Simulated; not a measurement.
A ladder of methods for BH2Br (SMILES BBr)

The species is BH2Br (4 atoms), meant as a singlet with charge 0. SMILES: `BBr`. The coordinates come from a PBE0-D4/def2-TZVP relaxation.

```xyz
4

B    -0.1539    0.0250   -0.0969
Br    1.4701   -0.3634    0.7908
H    -1.1112   -0.6173    0.1917
H    -0.1495    0.8954   -0.9059
```

Quantity: the energy change with the B1–H3 bond stretched from 1.188 to 2.377 Å, in eV. The values are calculated.

```csv
level,kind,program,value (eV),less FCI/STO-3G,CPU time (all runs)
HF/STO-3G (restricted),Hartree–Fock,unnamed code,7.35,+2.64,0.27 s
SVWN5/STO-3G (restricted),LDA,unnamed code,5.49,+0.78,1.2 s
BLYP/STO-3G (restricted),GGA,unnamed code,5.12,+0.41,1.9 s
PBE0/STO-3G (restricted),global hybrid,unnamed code,5.90,+1.19,1.9 s
wB97M-V/STO-3G (restricted),range-separated hybrid,unnamed code,6.00,+1.29,25 s
B2PLYP/STO-3G (restricted),double hybrid,unnamed code,5.78,+1.07,2.7 s
RPA@PBE/STO-3G (restricted),RPA,unnamed code,5.13,+0.42,3 s
CCSDT/STO-3G (restricted),coupled cluster or CI,unnamed code,4.72,+0.01,0.79 s
FCI/STO-3G,exact in the basis,unnamed code,4.71,0.00,12 s
```

FCI/STO-3G is exact within its basis and frozen core, so for wave-function methods in that basis the difference is their error; functionals converge differently with the basis, so for them it is only a difference. A spin-restricted reference rises too steeply as a bond breaks; here HF/STO-3G, SVWN5/STO-3G, BLYP/STO-3G, PBE0/STO-3G, wB97M-V/STO-3G, B2PLYP/STO-3G, RPA@PBE/STO-3G lie well above the multireference or unrestricted value. All-electron rows without a relativistic Hamiltonian named are non-relativistic. The first shape isn't each level's own minimum. The values span 4.71 to 7.35 eV. All rows use very small basis sets, so none should be taken for the real molecule's value. In the correlated wave-function rows the outer d shell of Br is correlated, in sets not made for it. In so small a basis fixed costs decide the times, and correlated methods can beat functionals. CPU times are rough (shared hosts).

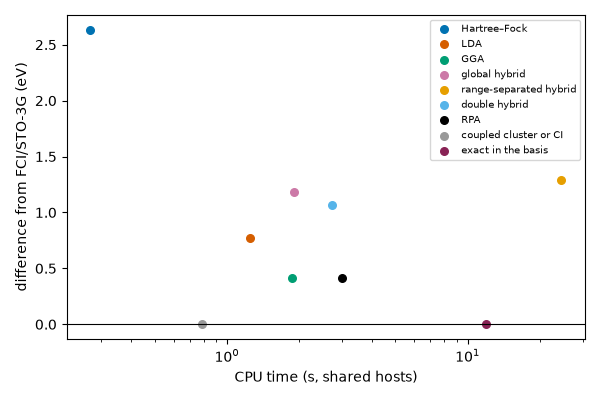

Difference from FCI/STO-3G against processor time, one point a level.

Hardware used for the timed run behind this: one thread of Arm Neoverse V2. The machine was shared with other jobs. The program was a development build.
